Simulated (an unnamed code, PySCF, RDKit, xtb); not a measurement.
# Which structure has the formula C2H8BClSi?, part 2 of 3

Task: start from the formula C2H8BClSi, draw up candidate structures, narrow them down in stages, and characterise the one that lies lowest at 298.15 K.

xtb, the unnamed code and PySCF; isolated molecules. The steps go on from the part before.

**6. Ranking at B3LYP/6-31G***

| label | spin | r2SCAN-D4/def2-SVP (kcal/mol) | B3LYP/6-31G*, relaxed (kcal/mol) | time | note |
| --- | --- | --- | --- | --- | --- |
| c315a | singlet | 0.0 | 0.0 | 54 s | same minimum as c514b |
| c514b | singlet | 0.0 | 0.0 | 32 s |  |
| c256a | singlet | 3.8 | 2.1 | 37 s |  |
| c837a | singlet | 4.3 | 2.3 | 36 s |  |
| c010b | singlet | 4.8 | 2.6 | 70 s |  |
| c323b | singlet | 4.8 | 2.6 | 43 s | same minimum as c010b |

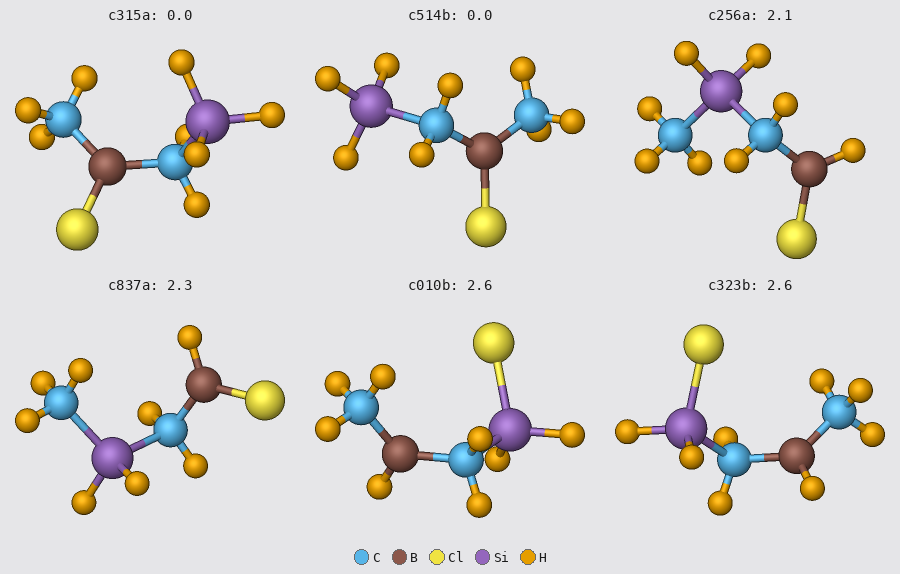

The relaxed structures, with energies at B3LYP/6-31G* in kcal/mol.

**7. Vibrations and thermal terms**

The lowest few in one piece go on as finalists. Harmonic vibrations at B3LYP/6-31G* test each finalist and give the zero-point energy and the thermal terms. The first, c514b:

Contents of input.yaml:

```yaml
crystal:
  periodic: [false, false, false]
  atoms:
    - {symbol: C, position_ang: [0.485827, 1.172456, 0.651968]}
    - {symbol: C, position_ang: [-0.228757, -0.995420, -0.913904]}
    - {symbol: B, position_ang: [0.817311, 0.004897, -0.343979]}
    - {symbol: Cl, position_ang: [2.524212, -0.172389, -0.867449]}
    - {symbol: Si, position_ang: [-1.016435, -0.330245, -2.518484]}
    - {symbol: H, position_ang: [0.868832, 0.903228, 1.648286]}
    - {symbol: H, position_ang: [0.989166, 2.107904, 0.381113]}
    - {symbol: H, position_ang: [-0.588303, 1.362133, 0.754845]}
    - {symbol: H, position_ang: [-1.061030, -1.141260, -0.212044]}
    - {symbol: H, position_ang: [0.203314, -1.971431, -1.164409]}
    - {symbol: H, position_ang: [-1.651371, 0.994212, -2.278399]}
    - {symbol: H, position_ang: [-2.066562, -1.274699, -2.986945]}
    - {symbol: H, position_ang: [0.004822, -0.180462, -3.586906]}
basis:
  gaussian:
    orbitals: 6-31G_st_-spherical.json
magnetization:
  spin_polarized: false
  initial_magnetization: 0
hamiltonian:
  xc: {name: B3LYP}
scf:
  lower_state_search: "off"
phonons: {}
```

The basis set 6-31G* is read from a file made from the Basis Set Exchange's data (not shown).

On the command line:

```sh
$ dft run input.yaml --threads 2 --pin off --max-ram 4350MiB --events-out events.jsonl --progress --plain --runs-dir runs
```

What it wrote, cut to the lines that bear on the results:

```text
Warning: RAYON_NUM_THREADS=2 ignored (pool sized by the plan → 2); use --threads N
Functional definition: B3LYP
  name "B3LYP"
[...]
1131 factors; integrals over basis functions are off by at most 7.1e-4 eV
[...]
mean field -23282.77281494 eV, -855.6261193187 hartree, gradient 2.7e-6 eV, S^2 0.000000; 0 other end points of the search recorded, 0 dependent functions left out
[...]
Atom 12 at     0.004822    -0.180462    -3.586906 Å, force    -0.000084    -0.000061    -0.000450 eV/Å
Dipole moment:    -0.330942    -0.032241     0.181364 e Å
Vibrations: 48.58 72.43 108.12 126.14 301.27 314.35 434.77 531.33 548.05 647.97 675.05 815.16 847.37 877.68 938.29 957.99 959.86 994.84 1076.95 1148.10 1195.89 1377.88 1463.69 1488.02 1499.88 2244.26 2249.80 2264.30 3029.97 3045.74 3091.30 3106.70 3123.82 cm⁻¹, zero-point energy 2.579216 eV
Checks for a lower state left out: stability, starts, cluster_reference, orbital_swaps, neighbouring_geometries, increment
```

Run time: 2.9 min. Hardware: 2 threads of Arm Neoverse V1, shared host.

**8. Zero-point energy and free-energy terms**

At 298.15 K and 1 atm, ideal gas, rigid rotor and harmonic oscillator:

| label | SMILES | spin | point group | lowest mode (cm⁻¹) | zero-point (kcal/mol) | G − E (kcal/mol) |
| --- | --- | --- | --- | --- | --- | --- |
| c514b | CB(Cl)C[SiH3] | singlet | C1 | 49 | 59.5 | 38.0 |
| c256a | C[SiH2]CBCl | singlet | C1 | 45 | 60.2 | 38.8 |
| c837a | C[SiH2]CBCl | singlet | C1 | 37 | 60.2 | 38.8 |
| c010b | CBC[SiH2]Cl | singlet | C1 | 43 | 60.0 | 38.1 |

Chiral structures get −RT ln 2 for their mirror image.

**9. Last filter: a higher level**

Each finalist gets a single point at CCSD(T)/def2-SVP + MP2/def2-TZVPP - MP2/def2-SVP.

c514b, CCSD(T)/def2-SVP:

Contents of input.yaml:

```yaml
crystal:
  periodic: [false, false, false]
  atoms:
    - symbol: C
      position_ang: [0.485827, 1.172456, 0.651968]
    - symbol: C
      position_ang: [-0.228757, -0.995420, -0.913904]
    - symbol: B
      position_ang: [0.817311, 0.004897, -0.343979]
    - symbol: Cl
      position_ang: [2.524212, -0.172389, -0.867449]
    - symbol: Si
      position_ang: [-1.016435, -0.330245, -2.518484]
    - symbol: H
      position_ang: [0.868832, 0.903228, 1.648286]
    - symbol: H
      position_ang: [0.989166, 2.107904, 0.381113]
    - symbol: H
      position_ang: [-0.588303, 1.362133, 0.754845]
    - symbol: H
      position_ang: [-1.061030, -1.141260, -0.212044]
    - symbol: H
      position_ang: [0.203314, -1.971431, -1.164409]
    - symbol: H
      position_ang: [-1.651371, 0.994212, -2.278399]
    - symbol: H
      position_ang: [-2.066562, -1.274699, -2.986945]
    - symbol: H
      position_ang: [0.004822, -0.180462, -3.586906]
basis:
  gaussian: {orbitals: def2-SVP}
correlation: {method: ccsd_t, frozen_orbitals: {Cl: 5, C: 1, Si: 5, B: 1, H: 0}}
```

On the command line:

```sh
$ dft run input.yaml --threads 2 --pin off --max-ram 4350MiB --events-out events.jsonl --progress --plain --runs-dir runs
```

What it wrote, cut to the lines that bear on the results:

```text
Warning: RAYON_NUM_THREADS=2 ignored (pool sized by the plan → 2); use --threads N
Functional definition: HF
  name "HF"
[...]
1175 factors; integrals over basis functions are off by at most 1.5e-3 eV
[...]
mean field -23218.56103210 eV, -853.2663798237 hartree, gradient 1.4e-6 eV, S^2 0.000000; 0 other end points of the search recorded, 0 dependent functions left out
13 core orbitals not correlated: weight in the atoms' cores, before any rotation towards them, 1.000 or more for the frozen orbitals, at most 0.000 for the correlated occupied ones
reference -23218.56103210 eV, -853.2663798237 hartree; 15, 15 occupied and 90, 90 virtual orbitals, 1175 factors
second order -16.50160617 eV of doubles, -0.00000000 eV of singles
cycle   1  -17.83538245 eV  change    -1.3e0 eV  update   9.1e-2
[...]
cycle   9  -18.39369951 eV  change   -2.1e-6 eV  update   1.5e-5
perturbative correction -0.51596714 eV, -0.0189614427 hartree
Total energy: -23237.47069875 eV, -853.9612972556 hartree
```

Run time: 13 s. Hardware: 2 threads of Arm Neoverse V1, shared host; peak memory 0.6 GiB.

**10. c514b at MP2/def2-TZVPP**

Contents of input.yaml:

```yaml
crystal:
  periodic: [false, false, false]
  atoms:
    - {symbol: C, position_ang: [0.485827, 1.172456, 0.651968]}
    - {symbol: C, position_ang: [-0.228757, -0.995420, -0.913904]}
    - {symbol: B, position_ang: [0.817311, 0.004897, -0.343979]}
    - {symbol: Cl, position_ang: [2.524212, -0.172389, -0.867449]}
    - {symbol: Si, position_ang: [-1.016435, -0.330245, -2.518484]}
    - {symbol: H, position_ang: [0.868832, 0.903228, 1.648286]}
    - {symbol: H, position_ang: [0.989166, 2.107904, 0.381113]}
    - {symbol: H, position_ang: [-0.588303, 1.362133, 0.754845]}
    - {symbol: H, position_ang: [-1.061030, -1.141260, -0.212044]}
    - {symbol: H, position_ang: [0.203314, -1.971431, -1.164409]}
    - {symbol: H, position_ang: [-1.651371, 0.994212, -2.278399]}
    - {symbol: H, position_ang: [-2.066562, -1.274699, -2.986945]}
    - {symbol: H, position_ang: [0.004822, -0.180462, -3.586906]}
basis:
  gaussian:
    orbitals: def2-TZVPP
correlation:
  method: mp2
  frozen_orbitals: {Cl: 5, C: 1, Si: 5, B: 1, H: 0}
```

On the command line:

```sh
$ dft run input.yaml --threads 2 --pin off --max-ram 4350MiB --events-out events.jsonl --progress --plain --runs-dir runs
```

What it wrote, cut to the lines that bear on the results:

```text
Warning: RAYON_NUM_THREADS=2 ignored (pool sized by the plan → 2); use --threads N
[... 2 set-up lines as earlier in the session ...]
[...]
1661 factors; integrals over basis functions are off by at most 1.1e-3 eV
[...]
mean field -23228.64445281 eV, -853.6369387000 hartree, gradient 4.0e-6 eV, S^2 0.000000; 0 other end points of the search recorded, 0 dependent functions left out
13 core orbitals not correlated: weight in the atoms' cores, before any rotation towards them, 1.000 or more for the frozen orbitals, at most 0.000 for the correlated occupied ones
reference -23228.64445281 eV, -853.6369387000 hartree; 15, 15 occupied and 261, 261 virtual orbitals, 1661 factors
second order -20.93494858 eV of doubles, -0.00000000 eV of singles
Total energy: -23249.57940139 eV, -854.4062838700 hartree
```

It took 8.1 s on 2 threads of Arm Neoverse V1, shared host; peak memory 0.79 GiB.

**11. c256a at CCSD(T)/def2-SVP**

Contents of input.yaml:

```yaml
crystal:
  periodic: [false, false, false]
  atoms:
    - {symbol: C, position_ang: [1.639705, 1.499533, 0.577045]}
    - {symbol: C, position_ang: [-1.439463, 0.855341, 0.905403]}
    - {symbol: B, position_ang: [-1.729126, 0.682922, -0.598288]}
    - {symbol: Cl, position_ang: [-1.545707, 2.033729, -1.738965]}
    - {symbol: Si, position_ang: [0.359062, 0.333581, 1.323257]}
    - {symbol: H, position_ang: [2.651951, 1.187784, 0.859313]}
    - {symbol: H, position_ang: [1.583403, 1.513358, -0.516869]}
    - {symbol: H, position_ang: [1.494207, 2.526443, 0.931286]}
    - {symbol: H, position_ang: [0.585072, -1.058457, 0.842563]}
    - {symbol: H, position_ang: [0.481988, 0.321928, 2.808550]}
    - {symbol: H, position_ang: [-1.560904, 1.884460, 1.264466]}
    - {symbol: H, position_ang: [-2.040230, -0.358239, -1.089784]}
    - {symbol: H, position_ang: [-2.069824, 0.183843, 1.503875]}
basis:
  gaussian:
    orbitals: def2-SVP
correlation:
  method: ccsd_t
  frozen_orbitals: {Cl: 5, C: 1, Si: 5, B: 1, H: 0}
```

On the command line:

```sh
$ dft run input.yaml --threads 2 --pin off --max-ram 4350MiB --events-out events.jsonl --progress --plain --runs-dir runs
```

What it wrote, cut to the lines that bear on the results:

```text
Warning: RAYON_NUM_THREADS=2 ignored (pool sized by the plan → 2); use --threads N
[... 2 set-up lines as earlier in the session ...]
[...]
1177 factors; integrals over basis functions are off by at most 1.6e-3 eV
[...]
mean field -23218.40477646 eV, -853.2606375349 hartree, gradient 7.9e-7 eV, S^2 0.000000; 0 other end points of the search recorded, 0 dependent functions left out
13 core orbitals not correlated: weight in the atoms' cores, before any rotation towards them, 1.000 or more for the frozen orbitals, at most 0.000 for the correlated occupied ones
reference -23218.40477646 eV, -853.2606375349 hartree; 15, 15 occupied and 90, 90 virtual orbitals, 1177 factors
second order -16.49160457 eV of doubles, -0.00000000 eV of singles
cycle   1  -17.82404874 eV  change    -1.3e0 eV  update   9.0e-2
[...]
cycle   9  -18.37710302 eV  change    3.7e-6 eV  update   1.6e-5
perturbative correction -0.51540513 eV, -0.0189407890 hartree
Total energy: -23237.29728461 eV, -853.9549244035 hartree
```

Wall time 13 s (2 threads of Arm Neoverse V1, shared host); peak memory 0.6 GiB.

**12. Free energies and the winner**

Energies in kcal/mol from c514b; G adds the thermal terms to the CCSD(T)/def2-SVP + MP2/def2-TZVPP - MP2/def2-SVP energy. The columns left of the relaxed level are at the tight-binding geometries.

| label | SMILES | spin | GFN2-xTB | HF/STO-3G | r2SCAN-D4/def2-SVP | B3LYP/6-31G* | HF/def2-SVP | MP2/def2-SVP | CCSD(T)/def2-SVP + MP2/def2-TZVPP - MP2/def2-SVP | G | share at equilibrium | T1 |
| --- | --- | --- | --- | --- | --- | --- | --- | --- | --- | --- | --- | --- |
| c514b | CB(Cl)C[SiH3] | singlet | 0.0 | 0.0 | 0.0 | 0.0 | 0.0 | 0.0 | 0.0 | 0.0 | 94.0 % | 0.011 |
| c010b | CBC[SiH2]Cl | singlet | -4.0 | -1.1 | 4.8 | 2.6 | 1.8 | 5.4 | 1.6 | 1.7 | 4.9 % | 0.009 |
| c256a | C[SiH2]CBCl | singlet | 2.7 | 1.4 | 3.8 | 2.1 | 3.6 | 3.8 | 2.1 | 2.9 | 0.7 % | 0.011 |
| c837a | C[SiH2]CBCl | singlet | 2.8 | 1.5 | 4.3 | 2.3 | 3.9 | 4.2 | 2.4 | 3.2 | 0.4 % | 0.011 |

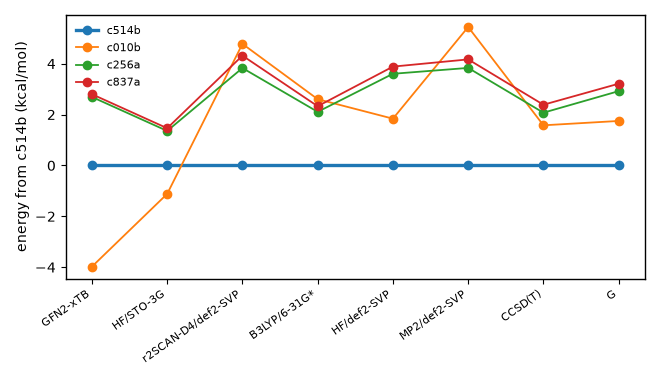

The finalists at each level, measured from c514b.

Lowest found: c514b, `CB(Cl)C[SiH3]`, a singlet of point group C1. Bond lengths: C1–B3 1.570 Å, C2–B3 1.556 Å, B3–Cl4 1.794 Å, C2–Si5 1.907 Å, C1–H6 1.101 Å, C1–H7 1.096 Å, C1–H8 1.096 Å, C2–H9 1.098 Å, C2–H10 1.096 Å, Si5–H11 1.488 Å, Si5–H12 1.488 Å, Si5–H13 1.486 Å. Some angles: C1–B3–C2 124.7°, C1–B3–Cl4 117.4°, C2–B3–Cl4 118.0°, B3–C2–Si5 111.2°, B3–C1–H6 108.6°, B3–C1–H7 112.4°, B3–C1–H8 113.3°, B3–C2–H9 111.1°, B3–C2–H10 113.0°, Si5–C2–H9 105.7°.

```xyz
13

C     0.4858    1.1725    0.6520
C    -0.2288   -0.9954   -0.9139
B     0.8173    0.0049   -0.3440
Cl    2.5242   -0.1724   -0.8674
Si   -1.0164   -0.3302   -2.5185
H     0.8688    0.9032    1.6483
H     0.9892    2.1079    0.3811
H    -0.5883    1.3621    0.7548
H    -1.0610   -1.1413   -0.2120
H     0.2033   -1.9714   -1.1644
H    -1.6514    0.9942   -2.2784
H    -2.0666   -1.2747   -2.9869
H     0.0048   -0.1805   -3.5869
```

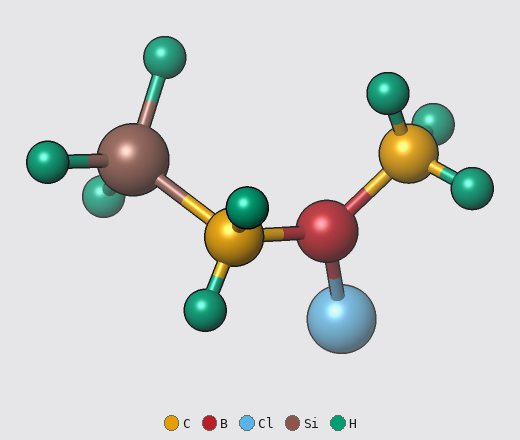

The lowest structure found, seen from a chosen angle (carbon amber, boron red, chlorine blue, silicon brown, hydrogen teal).

**13. Density, orbitals and dipole (PBE0/def2-SVPD)**

Contents of input.yaml:

```yaml
crystal:
  periodic: [false, false, false]
  atoms:
    - symbol: C
      position_ang: [0.485827, 1.172456, 0.651968]
    - symbol: C
      position_ang: [-0.228757, -0.995420, -0.913904]
    - symbol: B
      position_ang: [0.817311, 0.004897, -0.343979]
    - symbol: Cl
      position_ang: [2.524212, -0.172389, -0.867449]
    - symbol: Si
      position_ang: [-1.016435, -0.330245, -2.518484]
    - symbol: H
      position_ang: [0.868832, 0.903228, 1.648286]
    - symbol: H
      position_ang: [0.989166, 2.107904, 0.381113]
    - symbol: H
      position_ang: [-0.588303, 1.362133, 0.754845]
    - symbol: H
      position_ang: [-1.061030, -1.141260, -0.212044]
    - symbol: H
      position_ang: [0.203314, -1.971431, -1.164409]
    - symbol: H
      position_ang: [-1.651371, 0.994212, -2.278399]
    - symbol: H
      position_ang: [-2.066562, -1.274699, -2.986945]
    - symbol: H
      position_ang: [0.004822, -0.180462, -3.586906]
basis:
  gaussian: {orbitals: def2-SVPD}
output: {forces: true, orbitals: {seedname: orbitals}}
hamiltonian: {xc: {name: PBE0}}
```

On the command line:

```sh
$ dft run input.yaml --threads 2 --pin off --max-ram 4350MiB --events-out events.jsonl --progress --plain --runs-dir runs
```

What it wrote, cut to the lines that bear on the results:

```text
Warning: RAYON_NUM_THREADS=2 ignored (pool sized by the plan → 2); use --threads N
Functional definition: PBE0
  name "PBE0"
[...]
1540 factors; their error is unknown
[...]
mean field -23263.55537354 eV, -854.9198913734 hartree, gradient 4.1e-5 eV, S^2 0.000000; 0 other end points of the search recorded, 0 dependent functions left out
[...]
reference -23263.55541751 eV, -854.9198929893 hartree; 28, 28 occupied and 147, 147 virtual orbitals, 1540 factors
[...]
Atom 8 at    -1.061030    -1.141260    -0.212044 Å, force    -0.121657     0.018749     0.080884 eV/Å
Atom 9 at     0.203314    -1.971431    -1.164409 Å, force     0.075495    -0.119570    -0.063573 eV/Å
Atom 10 at    -1.651371     0.994212    -2.278399 Å, force    -0.032839     0.095398     0.042239 eV/Å
Atom 11 at    -2.066562    -1.274699    -2.986945 Å, force    -0.061959    -0.078139    -0.007014 eV/Å
Atom 12 at     0.004822    -0.180462    -3.586906 Å, force     0.097232     0.006241    -0.059474 eV/Å
Dipole moment:    -0.326327    -0.031017     0.166018 e Å
```

Wall time 6.9 s (2 threads of Arm Neoverse V1, shared host); peak memory 0.47 GiB.

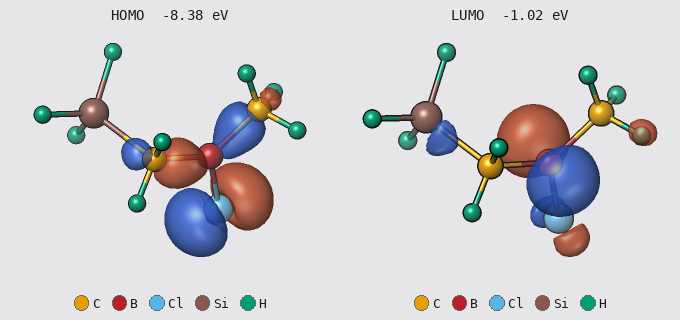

Frontier orbitals of this run, surfaces at ±0.2 Å^-3/2.

(Continued in part 3 of 3.)
